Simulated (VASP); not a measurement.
# GeS monolayer: electron bands

GeS monolayer, a = 4.237 Å and b = 3.717 Å in the plane. The plot shows bands computed with PBE and spin–orbit coupling in VASP (a plane-wave cutoff of 350 eV and 7 × 8 × 1 k-points). Dots are the computed points. Zero is the top of the valence band.

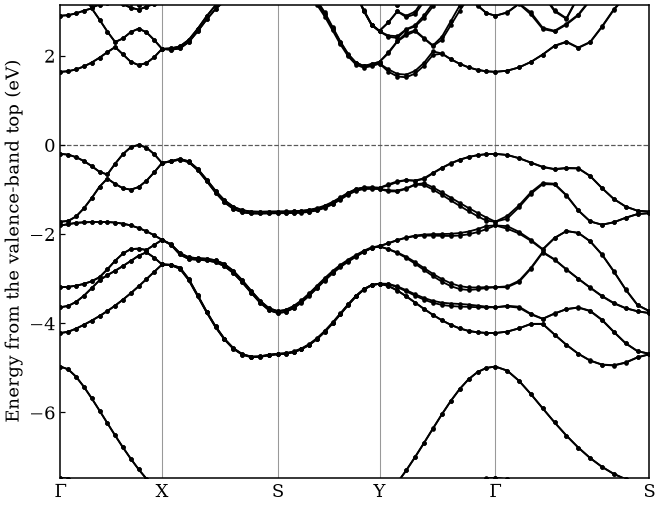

## Exercises

1. Where on the path is the highest filled state?
2. Where is the bottom of the conduction band?
3. Is the gap on this path direct, and how large is it?

## Answers

1. Between X and Γ (about 23 % of the way from X).
2. Between Y and Γ (about 23 % of the way from Y).
3. Indirect, 1.52 eV; the smallest vertical gap is 1.79 eV.

Gaps from PBE tend to fall short of measured ones, often by a third or more.

Cost of the run (VASP, SCF and bands, PBE+D3(BJ), spin-orbit, GeS, 4 atoms, k-mesh 7×8×1, cutoff 350 eV): 2.3 min of wall time on 4 MPI ranks of Intel Xeon 6975P-C (Granite Rapids), shared host.
